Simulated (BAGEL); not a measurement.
# One shape, several levels: singlet [BH2SO2]+

We compute a comparison of 4 runs (B3LYP/6-31G*, B3LYP/def2-SVPD, PBE0/def2-SVPD, RI-MP2/def2-SVPD) of singlet [BH2SO2]+. 

The calculation is run with BAGEL 1.2.2.

## 1. The system as given

[BH2SO2]+ has 6 atoms, charge +1, and is taken as a singlet. As SMILES of the parent species, `OB(O)[S]`. The shape is that of a PBE0-D4/def2-TZVP optimisation. This is one conformer, not always the lowest. That shape belongs to the parent species and isn't relaxed for this state.

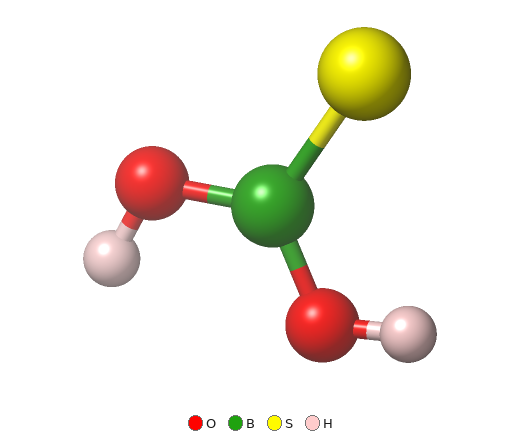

Viewed from a chosen angle; oxygen red, boron green, sulfur yellow, hydrogen pink.

## 2. The energy at B3LYP/6-31G(d) (density fitting with qzvpp-jkfit, spherical functions) (run 1)

Input file input.json:

```json
{ "bagel" : [

{
  "title" : "molecule",
  "basis" : "6-31gs.json",
  "df_basis" : "qzvpp-jkfit",
  "angstrom" : true,
  "geometry" : [
    { "atom" : "O", "xyz" : [       0.166800,       1.048300,      -0.381600 ] },
    { "atom" : "B", "xyz" : [      -0.131800,      -0.234300,      -0.021200 ] },
    { "atom" : "O", "xyz" : [       0.605100,      -0.858600,       0.929400 ] },
    { "atom" : "S", "xyz" : [      -1.507300,      -1.149900,      -0.785000 ] },
    { "atom" : "H", "xyz" : [      -0.396500,       1.425800,      -1.059600 ] },
    { "atom" : "H", "xyz" : [       1.306000,      -0.295400,       1.271800 ] }
  ]
},

{
  "title" : "ks",
  "xc_func" : "b3lyp",
  "charge" : 1
},

{
  "title" : "print",
  "file" : "orbitals.molden",
  "orbitals" : true
}

]}
```

The basis set 6-31G* is read from a file made from the Basis Set Exchange's data (not shown).

The run is started by

```console
$ BAGEL_NUM_THREADS=1 BAGEL input.json > input.out
```

The log of the run:

```text
* using 1 threads per process

  ===============================================================
  ===============================================================

  *** Geometry ***

  { "atom" : "O", "xyz" : [      0.315206,      1.981000,     -0.721119 ] },
  { "atom" : "B", "xyz" : [     -0.249066,     -0.442763,     -0.040062 ] },
  { "atom" : "O", "xyz" : [      1.143473,     -1.622519,      1.756311 ] },
  { "atom" : "S", "xyz" : [     -2.848384,     -2.172996,     -1.483435 ] },
  { "atom" : "H", "xyz" : [     -0.749276,      2.694372,     -2.002354 ] },
  { "atom" : "H", "xyz" : [      2.467982,     -0.558225,      2.403354 ] },

  Number of auxiliary basis functions:      393

  Since a DF basis is specified, we compute 2- and 3-index integrals:
    o Being stored without compression. Storage requirement is 0.013 GB

  Number of basis functions:       64
  Number of electrons      :       39

    * METHOD: MOLECULE                             0.14

  *** Kohn-Sham DFT ***

    * Removing 10481 points whose weight is below 1.00e-10
    * Grid points: 78955

  === Nuclear Repulsion ===
   137.8935315826

       - DIIS with orbital gradients will be used.

  === KS iteration (b3lyp / 6-31gs.json) ===
      0       -559.13520249          0.14509652           0.19
      1       -560.10019944          0.15375002           0.18
      2       -541.51188146          0.13819057           0.18
      3       -555.72294664          0.20684491           0.18
      4       -560.10179224          0.18280191           0.18
      5       -560.12076315          0.18277347           0.18
      6       -560.12447744          0.18273303           0.18
      7       -548.89714980          0.23309454           0.18
      8       -542.19817354          0.14355475           0.18
      9       -556.85927500          0.19709110           0.19
[... 59 lines of this table left out ...]
     69       -574.35268901          0.00000003           0.18
     70       -574.35268901          0.00000002           0.18
     71       -574.35268901          0.00000001           0.17
     72       -574.35268901          0.00000001           0.18
    * SCF iteration converged.

    * Permanent dipole moment:
           (    0.617422,    -0.292291,     0.684190) a.u.

    * METHOD: KS                                  13.65

    * METHOD: PRINT                                0.01

  ===============================================================
```

Wall time 14 s (1 thread of Arm Neoverse V1, shared host); peak memory 0.27 GiB.

## 3. A single-point energy at B3LYP/def2-SVPD (density fitting with qzvpp-jkfit) (run 2)

Input file input.json:

```json
{ "bagel" : [

{
  "title" : "molecule",
  "basis" : "def2-svpd.json",
  "df_basis" : "qzvpp-jkfit",
  "angstrom" : true,
  "geometry" : [
    { "atom" : "O", "xyz" : [    0.166800,    1.048300,   -0.381600 ] },
    { "atom" : "B", "xyz" : [   -0.131800,   -0.234300,   -0.021200 ] },
    { "atom" : "O", "xyz" : [    0.605100,   -0.858600,    0.929400 ] },
    { "atom" : "S", "xyz" : [   -1.507300,   -1.149900,   -0.785000 ] },
    { "atom" : "H", "xyz" : [   -0.396500,    1.425800,   -1.059600 ] },
    { "atom" : "H", "xyz" : [    1.306000,   -0.295400,    1.271800 ] }
  ]
},
{
  "title" : "ks",
  "xc_func" : "b3lyp",
  "charge" : 1
},
{
  "title" : "print",
  "file" : "orbitals.molden",
  "orbitals" : true
}

]}
```

The basis set def2-SVPD is read from a file made from the Basis Set Exchange's data (not shown).

The run is started by

```console
$ BAGEL_NUM_THREADS=1 BAGEL input.json > input.out
```

The log of the run:

```text
* using 1 threads per process

  ===============================================================
  ===============================================================

  *** Geometry ***

  { "atom" : "O", "xyz" : [      0.315206,      1.981000,     -0.721119 ] },
  { "atom" : "B", "xyz" : [     -0.249066,     -0.442763,     -0.040062 ] },
  { "atom" : "O", "xyz" : [      1.143473,     -1.622519,      1.756311 ] },
  { "atom" : "S", "xyz" : [     -2.848384,     -2.172996,     -1.483435 ] },
  { "atom" : "H", "xyz" : [     -0.749276,      2.694372,     -2.002354 ] },
  { "atom" : "H", "xyz" : [      2.467982,     -0.558225,      2.403354 ] },

  Number of auxiliary basis functions:      393

  Since a DF basis is specified, we compute 2- and 3-index integrals:
    o Being stored without compression. Storage requirement is 0.037 GB

  Number of basis functions:      109
  Number of electrons      :       39

    * METHOD: MOLECULE                             0.17

  *** Kohn-Sham DFT ***

    * Removing 10481 points whose weight is below 1.00e-10
    * Grid points: 78955

  === Nuclear Repulsion ===
   137.8935315826

       - DIIS with orbital gradients will be used.

  === KS iteration (b3lyp / def2-svpd.json) ===
      0       -555.73490937          0.09898712           0.31
      1       -553.01737234          0.15401569           0.32
      2       -538.48272291          0.11409723           0.30
      3       -548.73196642          0.19148441           0.30
      4       -557.97583267          0.14081181           0.31
      5       -562.13467633          0.12484119           0.31
      6       -565.08066565          0.10620754           0.32
      7       -564.38048313          0.13014767           0.32
      8       -543.93660450          0.11112887           0.32
      9       -566.34289921          0.08941424           0.32
[... 40 lines of this table left out ...]
     50       -574.15210285          0.00000001           0.32
     51       -574.15210285          0.00000001           0.32
     52       -574.15210285          0.00000001           0.31
     53       -574.15210285          0.00000001           0.31
    * SCF iteration converged.

    * Permanent dipole moment:
           (    0.692511,    -0.196273,     0.703485) a.u.

    * METHOD: KS                                  17.27

    * METHOD: PRINT                                0.03

  ===============================================================
```

Run time: 18 s. Hardware: 1 thread of Arm Neoverse V1, shared host; peak memory 0.41 GiB.

Run 3 isn't shown in full; the table further down has it.

## 4. The energy at RI-MP2/def2-SVPD (density fitting with qzvpp-jkfit) (run 4)

Input file calc.json:

```json
{ "bagel" : [

{
  "title" : "molecule",
  "basis" : "def2-svpd.json",
  "df_basis" : "qzvpp-jkfit",
  "angstrom" : true,
  "geometry" : [
    { "atom" : "O", "xyz" : [       0.166800,       1.048300,      -0.381600 ] },
    { "atom" : "B", "xyz" : [      -0.131800,      -0.234300,      -0.021200 ] },
    { "atom" : "O", "xyz" : [       0.605100,      -0.858600,       0.929400 ] },
    { "atom" : "S", "xyz" : [      -1.507300,      -1.149900,      -0.785000 ] },
    { "atom" : "H", "xyz" : [      -0.396500,       1.425800,      -1.059600 ] },
    { "atom" : "H", "xyz" : [       1.306000,      -0.295400,       1.271800 ] }
  ]
},

{ "title" : "hf", "charge" : 1 },

{ "title" : "mp2", "charge" : 1, "ncore" : 8 }

]}
```

The basis set def2-SVPD is read from a file made from the Basis Set Exchange's data (not shown).

The run is started by

```console
$ BAGEL_NUM_THREADS=1 BAGEL calc.json > calc.out
```

The log of the run:

```text
* using 1 threads per process

  ===============================================================
  ===============================================================

  *** Geometry ***

  { "atom" : "O", "xyz" : [      0.315206,      1.981000,     -0.721119 ] },
  { "atom" : "B", "xyz" : [     -0.249066,     -0.442763,     -0.040062 ] },
  { "atom" : "O", "xyz" : [      1.143473,     -1.622519,      1.756311 ] },
  { "atom" : "S", "xyz" : [     -2.848384,     -2.172996,     -1.483435 ] },
  { "atom" : "H", "xyz" : [     -0.749276,      2.694372,     -2.002354 ] },
  { "atom" : "H", "xyz" : [      2.467982,     -0.558225,      2.403354 ] },

  Number of auxiliary basis functions:      393

  Since a DF basis is specified, we compute 2- and 3-index integrals:
    o Being stored without compression. Storage requirement is 0.037 GB

  Number of basis functions:      109
  Number of electrons      :       39

    * METHOD: MOLECULE                             0.17

  *** RHF ***

  === Nuclear Repulsion ===
   137.8935315826

      * DIIS with orbital gradients will be used.

  === RHF iteration (def2-svpd.json) ===
      0       -572.21569724          0.02448695           0.06
      1       -572.38926853          0.02052598           0.06
      2       -572.56770147          0.00204379           0.06
      3       -572.57121606          0.00094430           0.06
      4       -572.57179414          0.00028263           0.06
      5       -572.57189468          0.00008772           0.06
[... 10 lines of this table left out ...]
     16       -572.57190793          0.00000001           0.06
     17       -572.57190793          0.00000001           0.06
    * SCF iteration converged.

    * Permanent dipole moment:
           (    1.087500,     0.137530,     0.888519) a.u.

    * METHOD: HF                                   1.19

  *** RHF ***

  === Nuclear Repulsion ===
   137.8935315826

      * DIIS with orbital gradients will be used.

  === RHF iteration (def2-svpd.json) ===
      0       -572.57190793          0.00000001           0.05
    * SCF iteration converged.

    * Permanent dipole moment:
           (    1.087500,     0.137530,     0.888519) a.u.

  === DF-MP2 calculation ===

    * freezing 8 orbitals
    * 3-index integral transformation done
    * assembly done

      MP2 correlation energy:   -0.5717981810      0.04

      MP2 total energy:       -573.1437061156

    * METHOD: MP2                                  0.17

  ===============================================================
```

Run time: 1.7 s. Hardware: 1 thread of Arm Neoverse V1, shared host; peak memory 0.12 GiB.

## 5. Overview of the runs

| run | level | frozen core orbitals | energy (Eh) | HOMO energy (eV) | LUMO energy (eV) | HOMO–LUMO gap (eV) | wall time |
| --- | --- | --- | --- | --- | --- | --- | --- |
| 1 | B3LYP/6-31G* (density fitting with qzvpp-jkfit, spherical functions) | – | -574.352689 | -14.93 | -14.08 | 0.85 | 14 s |
| 2 | B3LYP/def2-SVPD (density fitting with qzvpp-jkfit) | – | -574.152103 | -15.20 | -14.21 | 0.99 | 18 s |
| 3 | PBE0/def2-SVPD (density fitting with qzvpp-jkfit) | – | -573.793875 | -15.49 | -14.07 | 1.42 | 12 s |
| 4 | RI-MP2/def2-SVPD (density fitting with qzvpp-jkfit) | 8 | -573.143706 | – | – | – | 1.7 s |

## 6. Results

| quantity | value |
| --- | --- |
| run 4: total energy | -573.14371 Eh |
| run 4: correlation energy (8 core orbitals frozen) | -571.8 mEh |

In words: Among the like runs compared (one geometry, species and surroundings), the HOMO–LUMO gap runs from 0.85 eV (B3LYP/6-31G*) to 1.42 eV (PBE0/def2-SVPD). The two ends differ in method and basis. Totals of different functionals can't be ranked against each other. All runs together took 45 s, the longest 18 s.
